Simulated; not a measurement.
**Geometry relaxation of Fe₃Ni₅ (part 1 of 4)**

System: Fe₃Ni₅ (Cm, 16 atoms in the cell).
Method: DFT PBE, scalar-relativistic, plane waves, PAW, spin-polarised.

The structure was built on a prototype by a generator; it need not be a known phase. Figures and captions count atoms from 1; the log counts them from 0 in places.

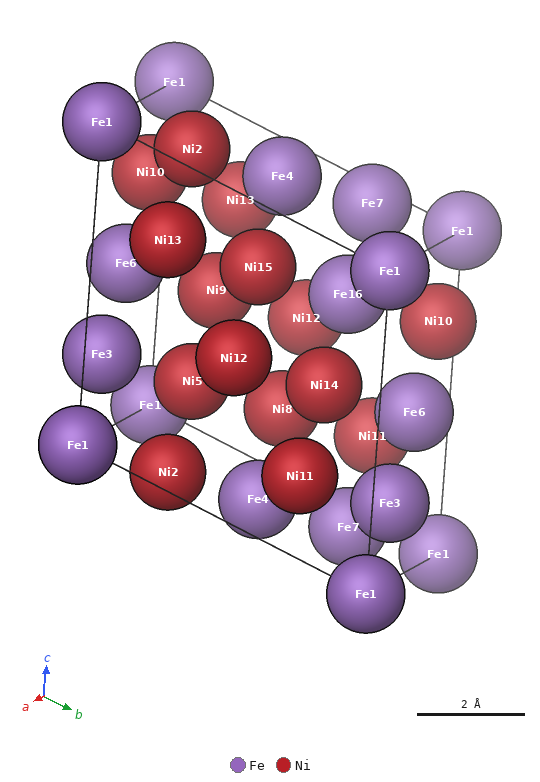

*The input geometry (spheres-only view of the cell of the calculation, seen slightly off an axis; atoms are numbered from 1 in the order of the input).*

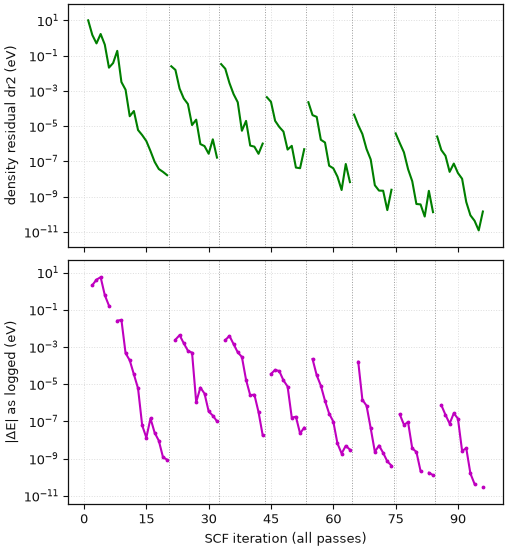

*Convergence of the self-consistent field: density residual dr2 and size of the energy change against the SCF iteration. The dotted lines part the SCF passes of the relaxation: geometry steps, rejected trials and re-solves on a re-selected basis.*

The 8 passes take 10 to 20 iterations each, 96 in all.

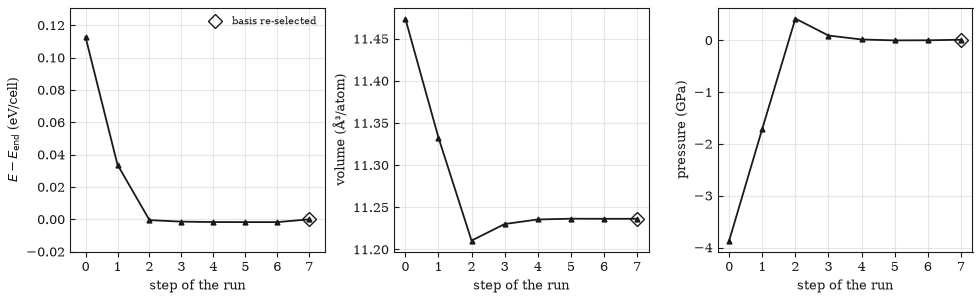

*Progress of the relaxation, step by step (the first geometry is step 0 here and step 1 in the log).*

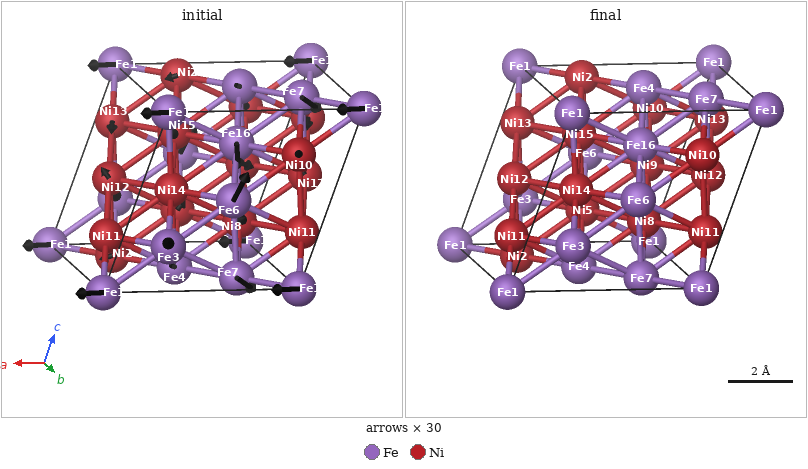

*Before (left) and after (right) the relaxation, at one scale (ball-and-stick view of the cell of the calculation, seen at an oblique angle). The black arrows give the displacements (without the part carried along by the change of the cell), magnified 30 times.*

The largest moves relative to the cell, 0.045 Å, are those of Fe1 and Fe6. Largest moves by element: Fe 0.045 Å, Ni 0.016 Å. Cell: a = c 6.201 → 6.144 Å (−0.9 %), b 6.201 → 6.179 Å (−0.4 %). Volume −2.1 %. Among the contacts that change: Fe3–Fe4 2.532 → 2.601 Å, Fe1–Ni5 2.532 → 2.470 Å, Fe1–Ni10 2.532 → 2.482 Å, Fe1–Fe16 2.532 → 2.570 Å. The space group stays Cm (No. 8). The energy falls by 0.114 eV per cell of the calculation in 6 geometry steps. Largest force component: 0.37 eV/Å at the start, 0.00038 eV/Å at the end. The pressure goes from −3.87 to 0.01 GPa. A last SCF at the same geometry on a re-selected plane-wave basis shifts the energy by +1.7 meV per cell of the calculation. (Atoms are counted from 1 in the order of the input.)

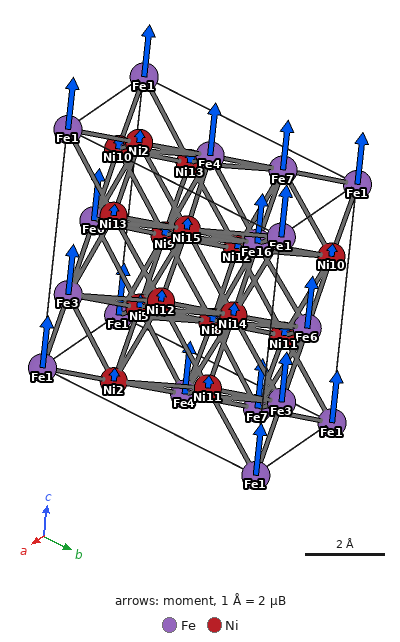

*Magnetic moments of the sites as blue arrows (ball-and-stick view of the cell of the calculation, seen slightly off an axis; atoms are numbered from 1 in the order of the input); small moments hardly show. The run is collinear, so the axis drawn is arbitrary.*

Site moments: Fe4 (2.77 μB); Fe1, Fe6 (2.73 μB); Fe3 (2.63 μB); Fe7, Fe16 (2.61 μB); Ni2, Ni5 (0.71 μB); Ni10 (0.70 μB); Ni11, Ni14 (0.69 μB), among others. They are counted near the atoms and needn't add up to the moment of the cell.

The input that produced these results follows, with the program's output.

Input:
```yaml
crystal:
  lattice:
    - [-3.58033193, 3.58033193, -3.58033193]
    - [-3.58033193, -3.58033193, 3.58033193]
    - [3.58033193, 3.58033193, 3.58033193]
  atoms:
    - { symbol: Fe, position: [0.0, 0.0, 0.0], spin: 3.04 }
    - { symbol: Ni, position: [0.75, 0.25, 0.0], spin: 0.76 }
    - { symbol: Fe, position: [0.75, 0.0, 0.25], spin: 2.88 }
    - { symbol: Fe, position: [0.5, 0.5, 0.0], spin: 3.05 }
    - { symbol: Ni, position: [0.5, 0.25, 0.25], spin: 0.76 }
    - { symbol: Fe, position: [0.5, 0.0, 0.5], spin: 3.04 }
    - { symbol: Fe, position: [0.25, 0.75, 0.0], spin: 2.88 }
    - { symbol: Ni, position: [0.25, 0.5, 0.25], spin: 0.69 }
    - { symbol: Ni, position: [0.25, 0.25, 0.5], spin: 0.67 }
    - { symbol: Ni, position: [0.25, 0.0, 0.75], spin: 0.74 }
    - { symbol: Ni, position: [0.0, 0.75, 0.25], spin: 0.74 }
    - { symbol: Ni, position: [0.0, 0.5, 0.5], spin: 0.69 }
    - { symbol: Ni, position: [0.0, 0.25, 0.75], spin: 0.67 }
    - { symbol: Ni, position: [0.75, 0.75, 0.5], spin: 0.74 }
    - { symbol: Ni, position: [0.75, 0.5, 0.75], spin: 0.69 }
    - { symbol: Fe, position: [0.5, 0.75, 0.75], spin: 2.88 }
basis:
  ecutwfc: 420
kpoints:
  mp_grid: { grid: [8, 8, 8] }
hamiltonian:
  xc: pbe
scf:
  occupations: { method: gaussian, width: 0.1 }
output:
  forces: true
  stress: true
  eigenvalues: true
  populations: true
magnetization:
  spin_polarized: true
relax:
  adjacent_minimum: "off"
  f_tol: 0.005
  max_steps: 80
  cell: { stress_tol: 0.05 }
```

Command:
```bash
dft run input.yaml --threads 8 --pin off --max-ram 22528MiB --backend cpu --events-out ev --progress --plain --runs-dir out
```

What the program printed:
```
Engine: dft, aarch64-unknown-linux-gnu
Pseudopotentials: kind: paw
Pseudopotential: Fe, paw, valence charge 16, recommended cutoff 420 eV (normal), Fe.paw
Pseudopotential: Ni, paw, valence charge 18, recommended cutoff 420 eV (normal), Ni.paw
Functional definition: PBE
  parameter kappa = 0.804
  parameter beta = 0.06672455060314922
  exchange = pbe_x(kappa = kappa, mu = beta*pi^2/3)
  correlation = pbe_c(beta = beta)
Crystal: 16 atoms, lattice volume = 183.582 Å³
Basis set: ecut = 420 eV, 3559 PW (Γ), exchange–correlation on 90×90×90 points (8 copies of the dense FFT grid, shifted against one another)
Bands: 181, of which v1, the nominal top of the filled ones, is band 138 counted from 1 (137 counted from 0)
Symmetry: 2 space group operations
Space group: Cm (ITA 8), of the structure as read, at distance tolerance 5.7e-5 Å
Magnetic group: BNS 8.32 (UNI 39), of the structure as read, at distance tolerance 5.7e-5 Å
k-points: 150 of 512 (time reversal used)
Non-local potential: Fe, projectors of the file, l = 0: 3, l = 1: 2, l = 2: 3, l = 3: 1
Non-local potential: Ni, projectors of the file, l = 0: 3, l = 1: 2, l = 2: 3, l = 3: 1
PAW form: soft (Blöchl's): semilocal exchange-correlation on the pseudo side does not see the compensation charge
PAW one-centre angular grid: Fe, 590 points (default); XC on 64 Gauss nodes
PAW one-centre angular grid: Ni, 590 points (default); XC on 64 Gauss nodes
Initial density: superposition of atomic densities (chi_scale 0.1, normalization cell)
Starting moments: Σ|m| = 24.92 μB on 16 of 16 sites
Initial wavefunctions: pseudopotential atomic-orbital guess
Functional: x = pbe(κ = 0.804, μ = 0.2195149727645171), c = pbe(β = 0.06672455060314922)
SCF iter   1: F=—  HF=-85272.246410 eV  |F-HF|=—  |Δ(HF+E_count)|=         —  Δρ=6.85e-2 (↑2.75e-2 ↓6.85e-2)  dr2=1.02e1  dr2_m=1.04e0  M=23.705 μB ∫|m|=24.626 μB  β_m=0.30  ethr=3.10e-3  ⟨swp⟩=4.2  Hψ=162175  notcnv=0  defer=2354
Mixer restart at iter 1: flushing history
preconditioner: auto → Kerker (q_TF=auto, 2.920 Å⁻¹)  [metal: Δε(μ)=0.000 eV  Ē_g=8.042 eV  σ=0.100 eV  W_gap=0.00  n_scr=78 (ndim 8)  ℏωp=33.3 eV  f_vac=0.000  D(μ)=18.32/eV (n_scr^D=224)]
spin=Collinear: Kerker preconditioning applied to the charge; magnetization (m = ρ↑ − ρ↓) channel mixes plain (no charge-response kernel on spin).
SCF iter   2: F=—  HF=-85270.157849 eV  |F-HF|=—  |Δ(HF+E_count)|=    2.09e0  Δρ=2.80e-2 (↑2.38e-2 ↓2.80e-2)  dr2=1.50e0  dr2_m=6.29e-1  M=23.692 μB ∫|m|=24.837 μB  β_m=0.35  ethr=3.10e-3  ⟨swp⟩=2.7  Hψ=83414  notcnv=0  defer=7466
SCF iter   3: F=—  HF=-85274.278534 eV  |F-HF|=—  |Δ(HF+E_count)|=    4.12e0  Δρ=2.02e-2 (↑2.02e-2 ↓1.48e-2)  dr2=5.01e-1  dr2_m=3.24e-1  M=23.516 μB ∫|m|=24.894 μB  β_m=0.61  ethr=5.44e-4  ⟨swp⟩=2.9  Hψ=80159  notcnv=0  defer=7466
SCF iter   4: F=—  HF=-85279.880561 eV  |F-HF|=—  |Δ(HF+E_count)|=    5.60e0  Δρ=2.00e-2 (↑1.74e-2 ↓2.00e-2)  dr2=1.71e0  dr2_m=1.71e-2  M=22.894 μB ∫|m|=24.722 μB  β_m=0.59  ethr=1.82e-4  ⟨swp⟩=2.6  Hψ=92067  notcnv=0  defer=7483
SCF iter   5: F=—  HF=-85280.488436 eV  |F-HF|=—  |Δ(HF+E_count)|=   6.08e-1  Δρ=1.02e-2 (↑8.26e-3 ↓1.02e-2)  dr2=4.26e-1  dr2_m=9.30e-3  M=22.675 μB ∫|m|=24.630 μB  β_m=0.74  ethr=1.82e-4  ⟨swp⟩=2.0  Hψ=83955  notcnv=0  defer=7487
SCF iter   6: F=—  HF=-85280.654222 eV  |F-HF|=—  |Δ(HF+E_count)|=   1.66e-1  Δρ=2.62e-3 (↑1.38e-3 ↓2.62e-3)  dr2=2.10e-2  dr2_m=1.68e-3  M=22.389 μB ∫|m|=24.406 μB  β_m=0.87  ethr=1.54e-4  ⟨swp⟩=2.0  Hψ=78773  notcnv=0  defer=7569
SCF iter   7: F=—  HF=-85280.682435 eV  |F-HF|=—  |Δ(HF+E_count)|=         —  Δρ=3.72e-3 (↑2.21e-3 ↓3.72e-3)  dr2=3.83e-2  dr2_m=2.54e-3  M=22.259 μB ∫|m|=24.286 μB  β_m=0.87  ethr=7.61e-6  ⟨swp⟩=2.0  Hψ=104037  notcnv=0  defer=7572
Mixer restart at iter 7: flushing history
SCF iter   8: F=—  HF=-85280.708191 eV  |F-HF|=—  |Δ(HF+E_count)|=   2.58e-2  Δρ=8.53e-3 (↑4.21e-3 ↓8.53e-3)  dr2=1.89e-1  dr2_m=8.96e-3  M=22.223 μB ∫|m|=24.255 μB  β_m=0.47  ethr=7.61e-6  ⟨swp⟩=2.0  Hψ=101212  notcnv=0  defer=7581  recentre
SCF iter   9: F=—  HF=-85280.679861 eV  |F-HF|=—  |Δ(HF+E_count)|=   2.83e-2  Δρ=1.13e-3 (↑7.81e-4 ↓1.13e-3)  dr2=3.21e-3  dr2_m=5.93e-4  M=22.239 μB ∫|m|=24.269 μB  β_m=0.79  ethr=7.61e-6  ⟨swp⟩=2.0  Hψ=101267  notcnv=0  defer=7568
SCF iter  10: F=—  HF=-85280.680326 eV  |F-HF|=—  |Δ(HF+E_count)|=   4.65e-4  Δρ=5.35e-4 (↑4.67e-4 ↓5.35e-4)  dr2=1.17e-3  dr2_m=3.58e-5  M=22.222 μB ∫|m|=24.254 μB  β_m=0.59  ethr=1.16e-6  ⟨swp⟩=2.0  Hψ=81973  notcnv=0  defer=7568
SCF iter  11: F=—  HF=-85280.680133 eV  |F-HF|=—  |Δ(HF+E_count)|=   1.92e-4  Δρ=1.41e-4 (↑9.78e-5 ↓1.41e-4)  dr2=3.68e-5  dr2_m=9.27e-6  M=22.222 μB ∫|m|=24.253 μB  β_m=0.77  ethr=4.23e-7  ⟨swp⟩=2.0  Hψ=78494  notcnv=0  defer=7568
SCF iter  12: F=—  HF=-85280.680167 eV  |F-HF|=—  |Δ(HF+E_count)|=   3.38e-5  Δρ=1.63e-4 (↑7.98e-5 ↓1.63e-4)  dr2=7.28e-5  dr2_m=4.38e-6  M=22.223 μB ∫|m|=24.254 μB  β_m=0.77  ethr=1.33e-8  ⟨swp⟩=2.0  Hψ=93764  notcnv=0  defer=7568
SCF iter  13: F=—  HF=-85280.680161 eV  |F-HF|=—  |Δ(HF+E_count)|=   5.96e-6  Δρ=4.24e-5 (↑4.24e-5 ↓2.82e-5)  dr2=6.07e-6  dr2_m=3.66e-7  M=22.225 μB ∫|m|=24.256 μB  β_m=0.76  ethr=1.33e-8  ⟨swp⟩=2.0  Hψ=82816  notcnv=0  defer=7568
SCF iter  14: F=—  HF=-85280.680161 eV  |F-HF|=—  |Δ(HF+E_count)|=   6.09e-8  Δρ=3.54e-5 (↑1.78e-5 ↓3.54e-5)  dr2=3.12e-6  dr2_m=2.97e-7  M=22.224 μB ∫|m|=24.255 μB  β_m=0.76  ethr=2.20e-9  ⟨swp⟩=2.0  Hψ=72571  notcnv=0  defer=7568
SCF iter  15: F=—  HF=-85280.680161 eV  |F-HF|=—  |Δ(HF+E_count)|=   1.35e-8  Δρ=2.09e-5 (↑1.10e-5 ↓2.09e-5)  dr2=1.43e-6  dr2_m=6.44e-8  M=22.224 μB ∫|m|=24.255 μB  β_m=0.67  ethr=1.13e-9  ⟨swp⟩=2.0  Hψ=74337  notcnv=0  defer=7568
SCF iter  16: F=—  HF=-85280.680161 eV  |F-HF|=—  |Δ(HF+E_count)|=   1.46e-7  Δρ=1.22e-5 (↑5.29e-6 ↓1.22e-5)  dr2=3.87e-7  dr2_m=2.95e-8  M=22.224 μB ∫|m|=24.255 μB  β_m=0.61  ethr=5.19e-10  ⟨swp⟩=2.0  Hψ=71797  notcnv=0  defer=7568
SCF iter  17: F=—  HF=-85280.680161 eV  |F-HF|=—  |Δ(HF+E_count)|=   2.47e-8  Δρ=5.79e-6 (↑3.21e-6 ↓5.79e-6)  dr2=9.45e-8  dr2_m=9.75e-9  M=22.224 μB ∫|m|=24.255 μB  β_m=0.62  ethr=1.40e-10  ⟨swp⟩=2.0  Hψ=67250  notcnv=0  defer=7568
SCF iter  18: F=—  HF=-85280.680161 eV  |F-HF|=—  |Δ(HF+E_count)|=   9.21e-9  Δρ=3.87e-6 (↑1.94e-6 ↓3.87e-6)  dr2=3.71e-8  dr2_m=3.69e-9  M=22.224 μB ∫|m|=24.255 μB  β_m=0.65  ethr=3.42e-11  ⟨swp⟩=2.0  Hψ=81377  notcnv=0  defer=7568
SCF iter  19: F=—  HF=-85280.680161 eV  |F-HF|=—  |Δ(HF+E_count)|=   1.21e-9  Δρ=3.01e-6 (↑1.49e-6 ↓3.01e-6)  dr2=2.56e-8  dr2_m=1.75e-9  M=22.224 μB ∫|m|=24.255 μB  β_m=0.59  ethr=1.34e-11  ⟨swp⟩=2.0  Hψ=87705  notcnv=0  defer=7568
SCF iter  20: F=-85280.680161 eV  HF=-85280.680161 eV  |F-HF|=1.57e-8  |Δ(HF+E_count)|=  8.73e-10  Δρ=2.22e-6 (↑6.03e-7 ↓2.22e-6)  dr2=1.66e-8  dr2_m=1.19e-9  M=22.224 μB ∫|m|=24.255 μB  ethr=9.28e-12  ⟨swp⟩=7.3  Hψ=241000  notcnv=0
SCF 1 converged in 20 iterations: F = -85280.680161 eV  dr2 = 1.66e-8
  greatest PAW one-centre occupation: 1.002 electrons in one spin orbital (limit 2), on the Fe atom at site 5 (counted from 0), in its partial waves of l = 1
relax step   1: F+E_penalty+E_count = -85280.68016111 eV  Δ(F+E_penalty+E_count) = +0.000e0 eV  max|allowed force component| = 3.682e-1 eV/Å  Δτ_max = 0.0000 Å  P = -3.867 GPa  Ω = 183.582 Å³  (20 SCF iters, dr2 threshold 1.00e-7 eV, accepted)
Crystal: 16 atoms, lattice volume = 181.325 Å³
Basis set: ecut = 420 eV, 3531 PW (Γ), exchange–correlation on 90×90×90 points (8 copies of the dense FFT grid, shifted against one another)
Initial density: handed on by an earlier stage of this run
Starting moments: Σ|m| = 24.92 μB on 16 of 16 sites; this step starts from the density that it was given
Initial wavefunctions: those handed on with the density
iter 1 solved again at ethr=9.31e-6 eV; its pass at ethr=3.10e-3 eV (dr2=2.57e-2 eV) is discarded
```

Timing: the PBE cell relaxation behind this (16 atoms in its input) needed 47 min (wall time) on 8 threads of Arm Neoverse V2, with a peak memory of 6.9 GiB. The host was shared with other jobs. The program was a development build.
